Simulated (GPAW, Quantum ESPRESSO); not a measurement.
# B K-edge XANES of MgB2 (P6/mmm), part 4 of 5

Aim: the B K edge of MgB2 (P6/mmm) by two routes, a Lanczos recursion (XSpectra) and a sum over empty bands (GPAW), to see which features are robust.

Quantum ESPRESSO 7.5 and GPAW 26.7.0; core-hole supercells, plane-wave PAW PBE.

So far. Step 8 (Spectrum with XCH, B atom 2 (Quantum ESPRESSO)): The total-energy difference is 192.03 eV. One term is added: -5.59 eV, since the hole is spin-paired here and a spin-polarised one costs that much less in the free atom (computed apart). The photon energy is then 186.44 eV. The functional leaves an error of a few eV in such absolute values.

### Step 11. Spectrum without a core hole, B atom 2 (GPAW)

Level of this step: X-ray absorption from dipole matrix elements to empty bands, plane-wave PAW PBE (GPAW).

Without a hole the spectrum is the empty density of states of the right symmetry on the absorber, weighted by matrix elements. It needs only the small cell and serves as the baseline. The data set with a hole of occupation 0 only carries the core orbital.

xas.py

```python
import numpy as np
from ase import Atoms
from ase.parallel import parprint, paropen
from gpaw import GPAW, PW, FermiDirac, Mixer, MixerDif, setup_paths
from gpaw.test import gen
setup_paths.insert(0, '.')
gen('B', name='nch1s', xcname='PBE', corehole=(1, 0, 0), write_xml=True)
from gpaw.mpi import world
world.barrier()

atoms = Atoms('MgB2',
    cell=[[3.085, 0, 0],
     [-1.5425, 2.67168837, 0],
     [0, 0, 3.523]],
    scaled_positions=[[0, 0, 0],
     [0.66666667, 0.33333333, 0.5],
     [0.33333333, 0.66666667, 0.5]],
    pbc=True)
atoms.calc = calc = GPAW(legacy_gpaw=True, mode=PW(500, force_complex_dtype=True), xc='PBE', setups={1: 'nch1s'},
    kpts={'size': (13, 13, 10), 'gamma': True}, occupations=FermiDirac(0.1),
    charge=0, mixer=Mixer(0.1, 5, 50), maxiter=150,
    convergence={'density': 0.0001, 'eigenstates': 1e-6}, txt='scf.txt')
energy = atoms.get_potential_energy() + calc.get_reference_energy()
ef = calc.get_fermi_level()
out = dict(energy=energy, fermi=ef, forces=atoms.get_forces().tolist())
parprint(f'all-electron energy {energy:.4f} eV, Fermi level {ef:.4f} eV')
ev = np.array([[calc.get_eigenvalues(k, s) for k in range(len(calc.get_ibz_k_points()))] for s in range(calc.get_number_of_spins())])
out['homo'], out['lumo'], out['counts'] = ev[ev < ef].max(), ev[ev > ef].min(), sorted(set((ev < ef).sum((0, 2)).tolist()))
out['filled'] = (ev[:, 0] < ef).sum(1).tolist()

from ase.units import Ha
from gpaw.xas import dipole_matrix_elements
nb = int(calc.get_number_of_electrons() / 2) + 21
top = nb
nscf = calc.fixed_density(kpts={'size': (11, 11, 9), 'gamma': True},
    convergence={'eigenstates': 1.0}, txt='nscf.txt')
nscf.diagonalize_full_hamiltonian(nbands=nb)
cell = atoms.cell.array
ops = [cell.T @ U.T @ np.linalg.inv(cell.T) for U in nscf.wfs.kd.symmetry.op_scc]
E = np.arange(-25, 34, 0.1)
fwhm = np.interp(E, [4, 25], [0.9, 3.5])
Y, X, zero, highest = 0, 0, 1e9, 1e9
for spin in range(nscf.get_number_of_spins()):
    wfs = nscf.wfs
    mine = wfs.bd.get_slice()  # this rank's bands
    A = dipole_matrix_elements(wfs.setups[1])
    eps = np.zeros((wfs.kd.nibzkpts, nb))
    d = np.zeros((3, A.shape[1], wfs.kd.nibzkpts, nb), complex)
    for kpt in wfs.kpt_u:
        if kpt.s == spin and 1 in kpt.P_ani:
            eps[kpt.k, mine] = kpt.eps_n * Ha
            d[:, :, kpt.k, mine] = (kpt.weight * wfs.nspins / 2) ** 0.5 * np.inner(A, kpt.P_ani[1])
    world.sum(eps)
    world.sum(d)
    T = np.einsum('amkn,bmkn->abkn', d, d.conj()).real
    T = sum(np.einsum('ai,ijkn,bj->abkn', R, T, R) for R in ops) / len(ops)
    empty = eps > ef
    zero, highest = min(zero, eps[empty].min()), min(highest, eps[:, top - 1].min())
    lines = [(eps, T, empty)] if spin == 0 else lines + [(eps, T, empty)]
for eps, T, empty in lines:
    f = np.einsum('aakn->akn', T).reshape(3, -1)
    x = eps.ravel() - zero
    w = np.interp(x, E, fwhm) / 2.35482
    g = np.exp(-0.5 * ((E[:, None] - x) / w) ** 2) / (w * (2 * np.pi) ** 0.5)
    Y = Y + (f * empty.ravel()) @ g.T
    X = X + (f * ~empty.ravel()) @ g.T
out.update(E=E.round(2).tolist(), xas=Y.tolist(), xes=X.tolist(), zero=zero, valid=highest - zero, nk=len(eps), nb=nb)
for i in range(0, len(E), 10):
    parprint(f'{E[i]:7.2f}', *(f'{v:10.3e}' for v in Y[:, i]))
import json
with paropen('out.json', 'w') as f:
    json.dump(out, f)
```

The run is started by

```sh
$ OMP_NUM_THREADS=1 mpirun -n 4 gpaw python xas.py
```

Numbers of over 12 decimals in the logs are rounded to 6 here.

What it wrote:

```text
Input parameters:
  convergence: {density: 0.0001,
                eigenstates: 1e-06}
  kpts: {gamma: True,
         size: (13, 13, 10)}
  maxiter: 150
  mixer: {backend: pulay,
          beta: 0.1,
          method: separate,
          nmaxold: 5,
          weight: 50}
  mode: {ecut: 500.0,
         force_complex_dtype: True,
         name: pw}
  occupations: {fixmagmom: False,
                name: fermi-dirac,
[...]
*p    :     0.867474
*d    :     0.000000
--------------------------------

Diagonalizing with gridspacing h=0.050

state   all-electron     PAW
-------------------------------
2s:      -0.347030    -0.347449
2p:      -0.132526    -0.132867
*d:                    0.040435
*f:                    0.071313
-------------------------------
all-electron energy -6804.0201 eV, Fermi level 7.1668 eV
[...]
32.00  3.160e-04  3.160e-04  2.552e-04
  33.00  2.649e-04  2.649e-04  2.622e-04
[key lines of the parts left out:]
Converged after 11 iterations.
Dipole moment: (-0.000000, 0.000000, -0.000000) |e|*Ang
Free energy:    -15.407741
Fermi level: 7.16685
```

The B K spectrum, B atom 2, no core hole (energy from the lowest empty level; intensity scaled to a mean of 1 over the first 20 eV; polarised curves are means over the symmetry-equivalent atoms):

```csv
E (eV),isotropic,ε ⊥ c,ε ∥ c
-2.0,0.00,0.00,0.00
-0.5,0.09,0.10,0.06
1.0,0.35,0.12,0.80
2.5,0.36,0.05,0.98
4.0,0.36,0.11,0.86
5.5,0.63,0.48,0.94
7.0,1.03,1.00,1.10
8.5,1.03,0.96,1.18
10.0,1.07,0.93,1.34
11.5,1.13,1.00,1.40
13.0,1.30,1.24,1.43
14.5,1.32,1.55,0.87
16.0,1.67,2.06,0.88
17.5,1.70,2.21,0.69
19.0,1.11,1.34,0.65
20.5,0.84,0.74,1.03
22.0,0.93,0.70,1.38
23.5,0.82,0.64,1.19
25.0,0.57,0.52,0.67
26.5,0.43,0.46,0.37
28.0,0.48,0.53,0.37
29.5,0.59,0.67,0.42
```

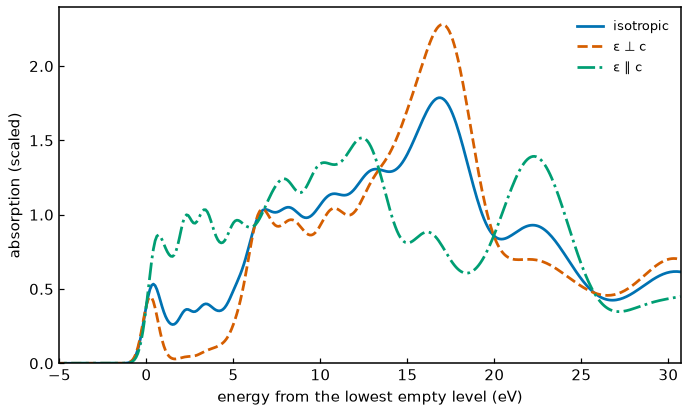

The B K edge, B atom 2, no core hole: main maxima at 8.2, 16.9 and 22.2 eV.

Main maxima below 24 eV (height): 0.4 eV (0.53), 3.4 eV (0.40), 8.2 eV (1.05), 16.9 eV (1.79) and 22.2 eV (0.93). 

The same matrix elements for filled bands give the B K emission of B atom 2 (ground-state approximation; energy from the lowest empty level, largest value 1):

```csv
E (eV),emission
-24.0,0.00
-22.5,0.00
-21.0,0.00
-19.5,0.00
-18.0,0.00
-16.5,0.00
-15.0,0.00
-13.5,0.00
-12.0,0.00
-10.5,0.04
-9.0,0.08
-7.5,0.13
-6.0,0.26
-4.5,0.43
-3.0,0.72
-1.5,0.91
0.0,0.33
1.5,0.00
3.0,0.00
```

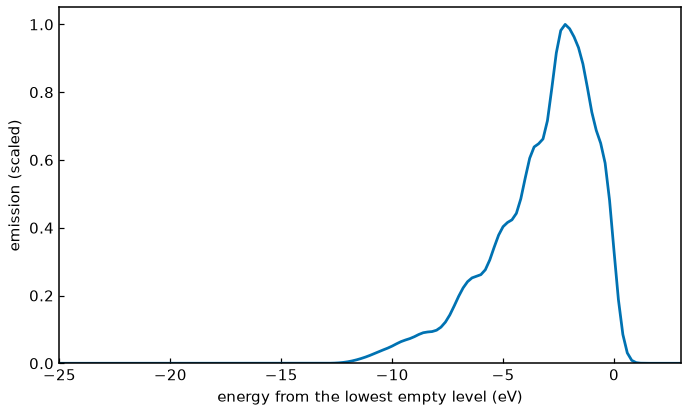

X-ray emission from the filled bands.

Emission maxima: -2.2 eV (1.00).

### Step 12. Reference energy of the supercell (GPAW)

Total energies of two programs can't be mixed, so the cell and mesh of GPAW's hole run get a reference energy of their own.

scf.py

```python
import numpy as np
from ase import Atoms
from ase.parallel import parprint, paropen
from gpaw import GPAW, PW, FermiDirac, Mixer, MixerDif, setup_paths
from gpaw.test import gen
setup_paths.insert(0, '.')
gen('B', name='nch1s', xcname='PBE', corehole=(1, 0, 0), write_xml=True)
from gpaw.mpi import world
world.barrier()

atoms = Atoms('Mg9B18',
    cell=[[-4.6275, 2.67168837, -3.523],
     [-4.6275, -2.67168837, 3.523],
     [0, 5.34337674, 3.523]],
    scaled_positions=[[0, 0, 0],
     [0.33333333, 0.33333333, 0],
     [0.33333333, 0, 0.33333333],
     [0.66666667, 0.66666667, 0],
     [0, 0.66666667, 0.33333333],
     [0.66666667, 0.33333333, 0.33333333],
     [0, 0.33333333, 0.66666667],
     [0.66666667, 0, 0.66666667],
     [0.33333333, 0.66666667, 0.66666667],
     [0.72222222, 0.94444444, 0.27777778],
     [0.05555556, 0.27777778, 0.27777778],
     [0.05555556, 0.94444444, 0.61111111],
     [0.38888889, 0.61111111, 0.27777778],
     [0.72222222, 0.61111111, 0.61111111],
     [0.38888889, 0.27777778, 0.61111111],
     [0.72222222, 0.27777778, 0.94444444],
     [0.38888889, 0.94444444, 0.94444444],
     [0.05555556, 0.61111111, 0.94444444],
     [0.94444444, 0.05555556, 0.38888889],
     [0.27777778, 0.38888889, 0.38888889],
     [0.27777778, 0.05555556, 0.72222222],
     [0.61111111, 0.72222222, 0.38888889],
     [0.94444444, 0.72222222, 0.72222222],
     [0.61111111, 0.38888889, 0.72222222],
     [0.94444444, 0.38888889, 0.05555556],
     [0.61111111, 0.05555556, 0.05555556],
     [0.27777778, 0.72222222, 0.05555556]],
    pbc=True)
atoms.calc = calc = GPAW(legacy_gpaw=True, mode=PW(500, force_complex_dtype=True), xc='PBE', setups={9: 'nch1s'},
    kpts={'size': (4, 4, 4), 'gamma': True}, occupations=FermiDirac(0.1),
    charge=0, mixer=Mixer(0.1, 5, 50), maxiter=150,
    convergence={'density': 0.0001, 'eigenstates': 1e-6}, txt='scf.txt')
energy = atoms.get_potential_energy() + calc.get_reference_energy()
ef = calc.get_fermi_level()
out = dict(energy=energy, fermi=ef, forces=atoms.get_forces().tolist())
parprint(f'all-electron energy {energy:.4f} eV, Fermi level {ef:.4f} eV')
ev = np.array([[calc.get_eigenvalues(k, s) for k in range(len(calc.get_ibz_k_points()))] for s in range(calc.get_number_of_spins())])
out['homo'], out['lumo'], out['counts'] = ev[ev < ef].max(), ev[ev > ef].min(), sorted(set((ev < ef).sum((0, 2)).tolist()))
out['filled'] = (ev[:, 0] < ef).sum(1).tolist()
import json
with paropen('out.json', 'w') as f:
    json.dump(out, f)
```

The run is started by

```sh
$ OMP_NUM_THREADS=1 mpirun -n 4 gpaw python scf.py
```

What it wrote:

```text
Input parameters:
  convergence: {density: 0.0001,
                eigenstates: 1e-06}
  kpts: {gamma: True,
         size: (4, 4, 4)}
  maxiter: 150
  mixer: {backend: pulay,
          beta: 0.1,
          method: separate,
          nmaxold: 5,
          weight: 50}
  mode: {ecut: 500.0,
         force_complex_dtype: True,
         name: pw}
  occupations: {fixmagmom: False,
                name: fermi-dirac,
[...]
--------------------------------
2s(2) :    -0.347030     1.005232
*s    :     0.652970
2p(1) :    -0.132526     0.982729
*p    :     0.867474
*d    :     0.000000
--------------------------------

Diagonalizing with gridspacing h=0.050

state   all-electron     PAW
-------------------------------
2s:      -0.347030    -0.347449
2p:      -0.132526    -0.132867
*d:                    0.040435
*f:                    0.071313
-------------------------------
all-electron energy -61236.1046 eV, Fermi level 7.1288 eV
[key lines of the parts left out:]
Converged after 13 iterations.
Dipole moment: (0.000000, 0.000000, -0.000000) |e|*Ang
Free energy:   -138.597487
Fermi level: 7.12878
```

Reference energy: -61236.105 eV with the cores included.

(Continued in part 5 of 5.)

[Banner, clock and machine lines of the logs are left out without a mark of their own.]

[Logs are printed without paths, hosts, clocks, repeated set-up lines and the standing remarks that a program may print on its own settings, such as how far it seeks lower states.]

[Hosts, paths, dates, database ids (printed as entryN), source tags and the programs' standing remarks are cut or masked in the printed files.]

[Lists of maxima count a maximum above −3 eV only where it reaches 4 % of the highest in the window and stands out from its surroundings by 2 % of it (1.5 % where it reaches 55 %); shoulders and weaker maxima are passed over, and of the rest the first, up to two pre-edge ones and the few strongest are named.]
